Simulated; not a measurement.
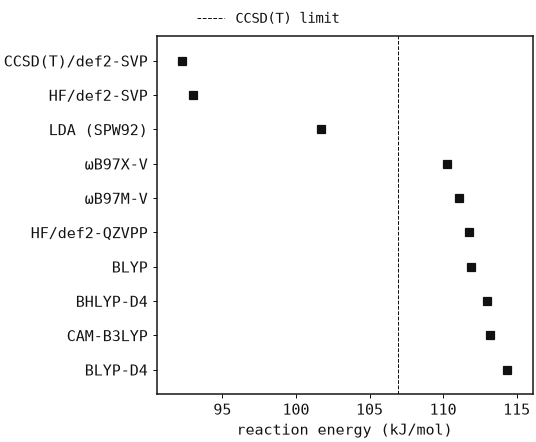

Electronic reaction energy of CH₆ClFSi₂ (C[SiH](F)[SiH2]Cl) + H₂ ([H][H]) → CH₇ClSi₂ (C[SiH2][SiH2]Cl) + HF (F) (SMILES in brackets) at several levels (functionals in def2-TZVPP unless a basis is named), isolated molecules at PBE0-D4 triple-zeta geometries, minima by their frequencies, no zero-point or thermal terms. The line is frozen-core CCSD(T) at the basis limit (MP2 extrapolated from triple and quadruple zeta, plus CCSD(T) less MP2 in a smaller set). No dispersion term is added to BLYP and CAM-B3LYP. The distance of CCSD(T)/def2-SVP and HF/def2-SVP to the limit includes basis error.

> Which level comes closest to the line (CCSD(T) limit), and which misses most?

Closest ωB97X-V (110.2 kJ/mol), against 106.9 kJ/mol; farthest CCSD(T)/def2-SVP (92.3 kJ/mol).

> What range do the values span, the line included?

From 92.3 kJ/mol (CCSD(T)/def2-SVP) to 114.3 kJ/mol (BLYP-D4).

Caveats: one conformer of each flexible molecule.
